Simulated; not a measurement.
Run report: Ga₂BiP, single-point calculation

System: Ga₂BiP (4 atoms in the cell).
Method: DFT, PBEsol, plane waves, PAW.

The structure was built on a prototype by a generator; it need not be a known phase. The geometry comes from this level: r2SCAN. Figures and captions count atoms from 1; the log counts them from 0 in places.

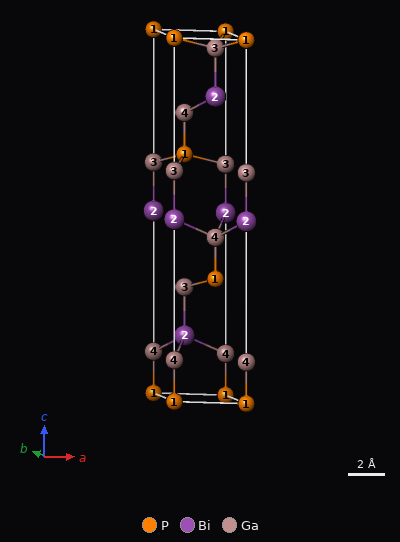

Figure 1. The structure (ball-and-stick view of the cell 3 times as large as that of the calculation, set on its symmetry axes, seen slightly off an axis; atoms are numbered from 1 in the order of the input).

What the run reported:

- outcome: refused by the program
- space group (tolerance 0.01 Å): R3m (160)
- hardware: 4 CPU threads, shared host

What went wrong:

Some settings of this run were drawn to be unusual or wrong. The program refused the input: “inconsistent input (scf.n_extra_bands, basis.ecutwfc, kpoints): n_bands = 5023 exceeds the smallest per-k basis n_pw = 1973 (k-point 0, counted from 0 among those solved) — raise basis.ecutwfc or lower scf.n_extra_bands”

Input:
```yaml
crystal:
  lattice:
    - [2.0830587632, 1.2026545376, 6.864970599]
    - [-2.0830587632, 1.2026545376, 6.864970599]
    - [0.0, -2.4053090753, 6.864970599]
  atoms:
    - { symbol: P, position: [-0.0001383377, -0.0001383377, -0.0001383377] }
    - { symbol: Bi, position: [0.5012464727, 0.5012464727, 0.5012464727] }
    - { symbol: Ga, position: [0.6346737684, 0.6346737684, 0.6346737684] }
    - { symbol: Ga, position: [0.1142180966, 0.1142180966, 0.1142180966] }
kpoints:
  mp_grid: { grid: [6, 6, 6] }
hamiltonian:
  xc: pbesol
scf:
  occupations: { method: fermi_dirac, width: 0.02 }
  n_extra_bands: 5000
output:
  forces: true
  stress: true
  eigenvalues: true
```

Command:
```bash
dft run input.yaml --threads 4 --pin off --max-ram 3686MiB --backend cpu --events-out ev --progress --plain --runs-dir out
```

The program's output:
```
Error: inconsistent input (scf.n_extra_bands, basis.ecutwfc, kpoints): n_bands = 5023 exceeds the smallest per-k basis n_pw = 1973 (k-point 0, counted from 0 among those solved) — raise basis.ecutwfc or lower scf.n_extra_bands
```

The run behind this (4 atoms in its input) lasted 0.15 s of wall time on 4 threads (processor not recorded). The program was a development build.
